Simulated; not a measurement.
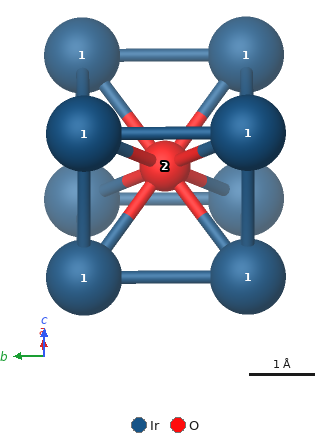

Figure 1. The structure as given in the input (ball-and-stick view of the cell of the calculation, seen at an oblique angle; atoms are numbered from 1 in the order of the input). Near neighbours in the crystal (not all of them lie inside the picture): Ir has 6 Ir at 2.52 Å and 8 O at 2.18 Å; O has 8 Ir at 2.18 Å.

## Single-point calculation, with input and output: IrO

System: IrO (Pm-3m, 2 atoms in the cell).
Method: DFT PBEsol, scalar-relativistic, plane waves, PAW, spin-polarised.

The structure was built on a prototype by a generator; it need not be a known phase. Figures and captions count atoms from 1; the log counts them from 0 in places.

**Input file**
```yaml
crystal:
  lattice:
    - [2.5211083403, 0.0, 0.0]
    - [0.0, 2.5211083403, 0.0]
    - [0.0, 0.0, 2.5211083403]
  atoms:
    - { symbol: Ir, position: [0.0, 0.0, 0.0], spin: 1.0 }
    - { symbol: O, position: [0.5, 0.5, 0.5] }
basis:
  ecutwfc: 420
kpoints:
  mp_grid: { grid: [8, 8, 8] }
hamiltonian:
  xc: pbesol
scf:
  occupations: { method: gaussian, width: 0.1 }
  lower_state_search: "off"
output:
  forces: true
  stress: true
  eigenvalues: true
  populations: true
magnetization:
  spin_polarized: true
```

Hardware: 1 thread of Intel Xeon @ 2.50GHz (Skylake/Cascade Lake), 32 GiB of memory available, shared host.

Launched with:
```bash
dft run input.yaml --threads 1 --pin off --max-ram 2560MiB --backend cpu --events-out ev --progress --plain --runs-dir out
```

**Output**
```
Engine: dft, x86_64-unknown-linux-gnu
Pseudopotentials: kind: paw
Pseudopotential: Ir, paw, valence charge 17, recommended cutoff 420 eV (normal), Ir.paw
Pseudopotential: O, paw, valence charge 6, recommended cutoff 420 eV (normal), O.paw
Functional definition: PBEsol
  exchange = pbesol_x
  correlation = pbesol_c
Crystal: 2 atoms, lattice volume = 16.024 Å³
Basis set: ecut = 420 eV, 305 PW (Γ), exchange–correlation on 36×36×36 points (8 copies of the dense FFT grid, shifted against one another)
Bands: 16, of which v1, the nominal top of the filled ones, is band 12 counted from 1 (11 counted from 0)
Symmetry: 48 space group operations
Space group: Pm-3m (ITA 221), of the structure as read, at distance tolerance 2.5e-5 Å
Magnetic group: BNS 221.92 (UNI 1594), of the structure as read, at distance tolerance 2.5e-5 Å
k-points: 35 of 512
Non-local potential: Ir, projectors of the file, l = 0: 3, l = 1: 2, l = 2: 2, l = 3: 1
Non-local potential: O, projectors of the file, l = 0: 2, l = 1: 2, l = 2: 1
PAW form: soft (Blöchl's): semilocal exchange-correlation on the pseudo side does not see the compensation charge
PAW frozen core: Ir, regenerated for the run's functional, and the local potential with it (the file was generated under x = pbe(κ = 0.804, μ = 0.2195149727645171), c = pbe(β = 0.06672455060314922))
PAW frozen core: O, regenerated for the run's functional, and the local potential with it (the file was generated under x = pbe(κ = 0.804, μ = 0.2195149727645171), c = pbe(β = 0.06672455060314922))
PAW one-centre angular grid: Ir, 590 points (default); XC on 64 Gauss nodes
PAW one-centre angular grid: O, 110 points (default); XC on 64 Gauss nodes
Initial density: superposition of atomic densities (chi_scale 0.1, normalization cell, long waves kept (reshape's long-wave potential 0.00 eV rms))
Starting moments: Σ|m| = 1 μB on 1 of 2 sites
Initial wavefunctions: pseudopotential atomic-orbital guess
Functional: x = pbesol(κ = 0.804, μ = 0.12345679012345678), c = pbesol(β = 0.046)
SCF iter   1: F=—  HF=-12354.242131 eV  |F-HF|=—  |Δ(HF+E_count)|=         —  Δρ=1.16e-1 (↑6.76e-2 ↓1.16e-1)  dr2=4.88e0  dr2_m=3.31e-1  M=0.236 μB ∫|m|=0.236 μB  β_m=0.30  ethr=3.10e-3  ⟨swp⟩=5.0  Hψ=5065  notcnv=0
preconditioner: auto → none  [metal: Δε(μ)=0.093 eV  Ē_g=15.768 eV  σ=0.100 eV  W_gap=0.46  n_scr=6 (ndim 8)  ℏωp=35.9 eV  f_vac=0.000  D(μ)=1.65/eV (n_scr^D=18)  sad-step TF]
SCF iter   2: F=—  HF=-12353.428913 eV  |F-HF|=—  |Δ(HF+E_count)|=   8.13e-1  Δρ=5.73e-2 (↑2.57e-2 ↓5.73e-2)  dr2=7.41e-1  dr2_m=1.57e-1  M=0.258 μB ∫|m|=0.258 μB  β_m=0.30  ethr=3.10e-3  ⟨swp⟩=2.4  Hψ=2092  notcnv=0  defer=35
SCF iter   3: F=—  HF=-12353.290200 eV  |F-HF|=—  |Δ(HF+E_count)|=   1.39e-1  Δρ=2.44e-2 (↑2.23e-2 ↓2.44e-2)  dr2=4.01e-2  dr2_m=6.44e-2  M=0.329 μB ∫|m|=0.329 μB  β_m=0.30  ethr=3.10e-3  ⟨swp⟩=2.2  Hψ=1716  notcnv=0  defer=35
SCF iter   4: F=—  HF=-12353.298732 eV  |F-HF|=—  |Δ(HF+E_count)|=   8.53e-3  Δρ=1.81e-2 (↑1.81e-2 ↓1.35e-2)  dr2=4.20e-3  dr2_m=3.58e-2  M=0.316 μB ∫|m|=0.316 μB  β_m=0.30  ethr=1.74e-4  ⟨swp⟩=2.0  Hψ=2211  notcnv=0  defer=32
SCF iter   5: F=—  HF=-12353.303637 eV  |F-HF|=—  |Δ(HF+E_count)|=   4.90e-3  Δρ=1.23e-2 (↑1.20e-2 ↓1.23e-2)  dr2=7.67e-4  dr2_m=2.15e-2  M=0.290 μB ∫|m|=0.290 μB  β_m=0.30  ethr=1.83e-5  ⟨swp⟩=2.3  Hψ=1669  notcnv=0  defer=32
SCF iter   6: F=—  HF=-12353.306857 eV  |F-HF|=—  |Δ(HF+E_count)|=   3.22e-3  Δρ=9.43e-3 (↑9.40e-3 ↓9.43e-3)  dr2=1.20e-5  dr2_m=1.30e-2  M=0.270 μB ∫|m|=0.270 μB  β_m=0.30  ethr=3.33e-6  ⟨swp⟩=1.7  Hψ=1276  notcnv=0  defer=32
SCF iter   7: F=—  HF=-12353.308671 eV  |F-HF|=—  |Δ(HF+E_count)|=   1.81e-3  Δρ=7.51e-3 (↑7.44e-3 ↓7.51e-3)  dr2=2.18e-6  dr2_m=8.20e-3  M=0.251 μB ∫|m|=0.251 μB  β_m=0.30  ethr=5.22e-8  ⟨swp⟩=2.0  Hψ=1894  notcnv=0  defer=32
Mixer restart at iter 7: flushing history
spin-set hold released at iteration 7 (site moments contracting): the magnetisation degrees of freedom join the quasi-Newton model from the next iteration; the mixer history was flushed
SCF iter   8: F=—  HF=-12353.309856 eV  |F-HF|=—  |Δ(HF+E_count)|=   1.19e-3  Δρ=6.05e-3 (↑6.01e-3 ↓6.05e-3)  dr2=9.18e-7  dr2_m=5.35e-3  M=0.233 μB ∫|m|=0.233 μB  β_m=0.54  ethr=9.48e-9  ⟨swp⟩=2.4  Hψ=1948  notcnv=0  defer=32
SCF iter   9: F=—  HF=-12353.312466 eV  |F-HF|=—  |Δ(HF+E_count)|=   2.61e-3  Δρ=2.21e-3 (↑2.19e-3 ↓2.21e-3)  dr2=7.65e-6  dr2_m=7.09e-4  M=0.158 μB ∫|m|=0.158 μB  β_m=0.82  ethr=3.99e-9  ⟨swp⟩=3.3  Hψ=2677  notcnv=0  defer=32
SCF iter  10: F=—  HF=-12353.313481 eV  |F-HF|=—  |Δ(HF+E_count)|=   1.01e-3  Δρ=1.68e-3 (↑1.10e-3 ↓1.68e-3)  dr2=5.92e-4  dr2_m=1.58e-4  M=0.083 μB ∫|m|=0.083 μB  β_m=0.84  ethr=3.99e-9  ⟨swp⟩=3.2  Hψ=2831  notcnv=0  defer=32
SCF iter  11: F=—  HF=-12353.313957 eV  |F-HF|=—  |Δ(HF+E_count)|=   4.76e-4  Δρ=2.44e-3 (↑2.44e-3 ↓1.87e-3)  dr2=2.51e-3  dr2_m=1.10e-4  M=0.068 μB ∫|m|=0.068 μB  β_m=0.34  ethr=3.99e-9  ⟨swp⟩=3.9  Hψ=2873  notcnv=0  defer=32  recentre
SCF iter  12: F=—  HF=-12353.313611 eV  |F-HF|=—  |Δ(HF+E_count)|=   3.45e-4  Δρ=4.72e-4 (↑4.47e-4 ↓4.72e-4)  dr2=7.09e-7  dr2_m=3.06e-5  M=0.034 μB ∫|m|=0.034 μB  β_m=0.68  ethr=3.99e-9  ⟨swp⟩=3.2  Hψ=2592  notcnv=0  defer=32
SCF iter  13: F=—  HF=-12353.313663 eV  |F-HF|=—  |Δ(HF+E_count)|=   5.17e-5  Δρ=3.21e-5 (↑1.42e-5 ↓3.21e-5)  dr2=4.32e-8  dr2_m=5.82e-8  M=-0.001 μB ∫|m|=0.001 μB  β_m=0.81  ethr=3.08e-9  ⟨swp⟩=3.1  Hψ=2488  notcnv=0  defer=32
iter 14 did not close the SCF: its close was put off for a magnetic moment that had not settled (scf_convergence_deferred on its scf_iter line)
SCF iter  14: F=-12353.313663 eV  HF=-12353.313663 eV  |F-HF|=2.56e-9  |Δ(HF+E_count)|=   5.52e-8  Δρ=8.52e-6 (↑7.63e-6 ↓8.52e-6)  dr2=3.38e-9  dr2_m=8.32e-9  M=-0.000 μB ∫|m|=0.000 μB  β_m=0.89  ethr=1.88e-10  ⟨swp⟩=3.8  Hψ=4636  notcnv=0
iter 15 did not close the SCF: its close was put off for a magnetic moment that had not settled (scf_convergence_deferred on its scf_iter line)
SCF iter  15: F=-12353.313663 eV  HF=-12353.313663 eV  |F-HF|=1.63e-9  |Δ(HF+E_count)|=   9.77e-9  Δρ=3.08e-6 (↑2.90e-6 ↓3.08e-6)  dr2=2.34e-9  dr2_m=5.12e-10  M=-0.000 μB ∫|m|=0.000 μB  β_m=0.81  ethr=1.47e-11  ⟨swp⟩=1.1  Hψ=3301  notcnv=0
iter 16 did not close the SCF: its close was put off for a magnetic moment that had not settled (scf_convergence_deferred on its scf_iter line)
SCF iter  16: F=-12353.313663 eV  HF=-12353.313663 eV  |F-HF|=3.64e-12  |Δ(HF+E_count)|=  5.18e-10  Δρ=6.23e-7 (↑6.23e-7 ↓4.87e-7)  dr2=2.68e-11  dr2_m=3.80e-11  M=-0.000 μB ∫|m|=0.000 μB  β_m=0.86  ethr=1.02e-11  ⟨swp⟩=1.5  Hψ=3233  notcnv=0
SCF iter  17: F=-12353.313663 eV  HF=-12353.313663 eV  |F-HF|=1.82e-12  |Δ(HF+E_count)|=  2.73e-11  Δρ=5.94e-8 (↑5.94e-8 ↓4.31e-8)  dr2=6.08e-14  dr2_m=3.67e-13  M=-0.000 μB ∫|m|=0.000 μB  ethr=1.00e-12  ⟨swp⟩=1.0  Hψ=2620  notcnv=0
WARN: the starting moments were not kept: the SCF closed with an absolute magnetisation of 2.0e-6 μB, where they sum to 1 μB in size (1 site). That is at most 0.1 of that sum. Measured as dr2_m measures the in/out step, that magnetisation stands 1.6e-12 eV from none, at or under the dr2_threshold of 1.0e-7 eV: it is no larger than a step whose dr2_m would equal this threshold. The system may hold no moment; this SCF shows only that its start led to no more than that. To try another start: raise the starting moments (crystal.atoms[].spin, magnetization.per_species, magnetization.initial_magnetization, or on a non-collinear deck that types none of these the spinor_matrix: blocks that start its atoms; where the total moment is fixed, keep their sum and leave initial_magnetization as it is; typed ones take the place of any that the run laid by itself, positive ones on a crystal's lanthanoids without a Hubbard term where scf.initial_density.shell_occupations: [] is typed) or, if the notice of its spin-set hold's release reads "site moments contracting" or "site moments show no strong build", lengthen the hold (scf.mixing.spin_hold: { on: { confirm: 4 } }). Each may lead to a state that holds a moment. A second SCF, from the converged charge density, with the starting moments and any scf.initial_density.shell_occupations laid on it anew, would have followed, and was not run: the deck does not ask for one (magnetization.retry_lost_moments is false, the default). To let it run, set magnetization.retry_lost_moments: true and run the deck again, where that key's refused combinations let it; where memory then withholds it, that run's warning says so.
SCF 1 converged in 17 iterations: F = -12353.313663 eV  dr2 = 6.08e-14
  greatest PAW one-centre occupation: 1.002 electrons in one spin orbital (limit 2), on the Ir atom at site 0 (counted from 0), in its partial waves of l = 1
```

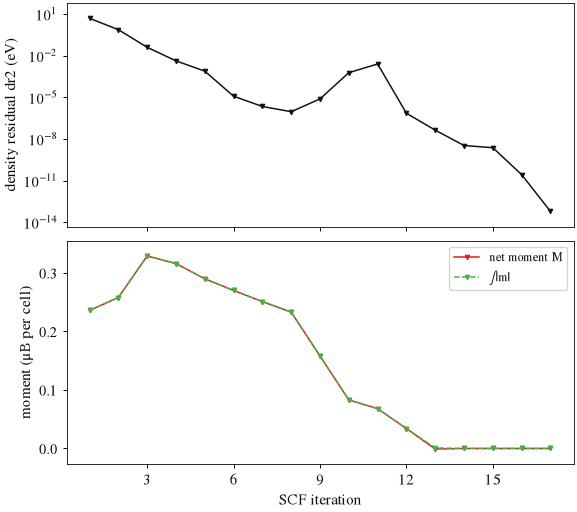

Figure 2. Convergence of the self-consistent field: density residual dr2 and magnetic moment against the SCF iteration. The residual falls unevenly and jumps up by a factor of two or more 3 times on the way down. The net moment goes from 0.2 to 0.0 μB per cell, and ∫|m| falls to zero.

```
SCF converged after 17 iterations
Magnetization: -0.0000 μB (11.5000 up, 11.5000 down)
Absolute magnetization: 0.0000 μB (∫|ρ↑−ρ↓|, with the PAW one-centre terms)
Spin contamination: 0.0000 ħ² per cell (⟨S²⟩ above its minimum at these occupations)
Per-site moments (μB) at R_I (Å): [(-1.2931947661706638e-6, 0.9006293457119573), (-4.268725673982261e-7, 0.9006293457119573)]
Free energy (F): -12353.313663 eV
Harris-Foulkes:  -12353.313663 eV  (|F-HF|=1.82e-12)
Internal energy: -12353.298943 eV  (E = F + TS)
E sigma→0 (E₀):  -12353.306303 eV
Entropy (-TS):   -0.014720 eV (-7.360 meV/atom)
Fermi energy:    29.029733 eV
--- Per-component energies (eV) ---
  E_band       = 57.901914
  E_kinetic    = 821.737819
  E_local      = -1011.777011  (includes V_loc(G=0)·N_el)
  E_nonlocal   = 128.948056
  E_hartree    = 396.449705
  E_xc         = -345.066590
  E_vxc        = -400.806212  (∫ρ·V_xc dr)
  E_paw        = -9243.286352  (= ΣΔE_a)
  E_vpaw       = -273.102407  (= ΣTr[D̂ρ^β])
  E_aug_tail   = 0.002266  (compensation charges beyond the density's cutoff)
  E_ewald      = -3100.607409
  E_core_change = 0.300573  (= ΣΔE_core)
  E_smearing   = -0.014720  (= −TS)
  E_closure    = 0.000000  (closes the sum)
  Σ components = -12353.313663   (vs F -12353.313663, Δ=0.00e0)
--- Forces (eV/Å), atoms counted from 1 ---
  atom   1  Ir    -0.00000000    -0.00000000    -0.00000000
  atom   2  O      0.00000000     0.00000000     0.00000000
  max |Σ_I F_I| component: 1.96e-29 eV/Å
--- Stress (GPa, compression-positive) ---
      158.488517       0.000000       0.000000
        0.000000     158.488517       0.000000
       -0.000000       0.000000     158.488517
  P = ⅓ Tr σ = 158.4885 GPa (1584.885 kbar)
--- Band table (eV; the first three rows and the last of 70) ---
  k-point 0 ↑: bands = ["-64.1292", "-20.7684", "-20.7684", "-20.7684", "4.3857", "20.5273", "20.5273", "22.9804", "22.9804", "22.9804", "27.9843", "28.7481", "28.7481", "28.7481", "48.0294", "48.0294"]
  k-point 1 ↑: bands = ["-64.1198", "-20.9210", "-20.7549", "-20.7549", "4.6702", "19.9845", "20.6658", "22.5919", "22.5919", "23.0536", "28.8123", "29.0158", "29.0158", "29.1423", "45.5755", "47.6371"]
  k-point 2 ↑: bands = ["-64.0971", "-21.2788", "-20.7222", "-20.7222", "5.4125", "18.0402", "21.0204", "21.7642", "21.7642", "24.9320", "28.9708", "29.6029", "29.6029", "31.2068", "42.3928", "45.5284"]
  k-point 34 ↓: bands = ["-63.9410", "-21.4796", "-21.4796", "-21.4796", "8.1943", "16.2148", "16.2148", "16.2148", "31.2648", "31.2648", "31.2648", "31.6720", "31.6720", "36.6210", "36.6210", "36.6210"]
--- Löwdin populations: 2 sites ---
  site symbol       q [e]    m [muB]
     0     Ir     16.2213    -0.0000
     1      O      6.6398    -0.0000
  spilling = 0.006039 (of n_electrons = 23.000000)
```

**File populations.tsv**
```
# site	symbol	l	j	q_up	q_dn
# orbitals = lowdin
# n_electrons = 23.000000
# spilling = 0.006039
0	Ir	0_5S	-	0.992039	0.992039
0	Ir	0_6S	-	0.283838	0.283838
0	Ir	1_5P	-	2.995713	2.995713
0	Ir	2_5D	-	3.839077	3.839079
1	O	0_2S	-	0.951389	0.951389
1	O	1_2P	-	2.368489	2.368490
```

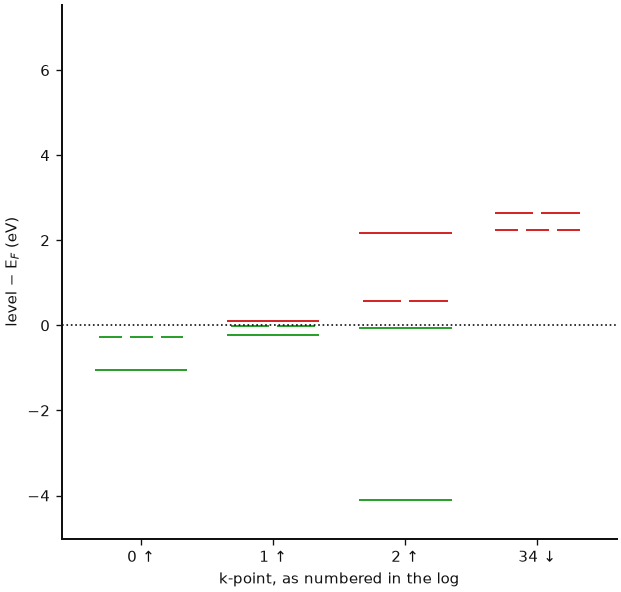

Figure 3. Kohn–Sham levels near the Fermi level (dotted) at the few k-points that the log prints; levels within 0.02 eV of each other stand side by side. The system is metallic on the full mesh.

**Key numbers**

| quantity | value |
| --- | --- |
| outcome | converged |
| space group (tolerance 0.01 Å) | Pm-3m (221) |
| electrons treated | 23 |
| free energy | −12353.3137 eV |
| Fermi energy | 29.030 eV |
| gap on the k-point mesh | none (metallic) |
| net moment of the cell | 0.00 μB |
| integrated absolute moment | 0.00 μB |
| pressure | 158.49 GPa |
| largest force (length of the vector) | under 0.001 eV/Å |
| wall time | 3.1 s |
| peak memory | 0.33 GiB |

**Remarks**

The program warns: some starting moments were not kept. Spin–orbit coupling is left out, which matters for Ir. The cell is under a pressure of 158 GPa at this level, so it is not at its equilibrium volume.
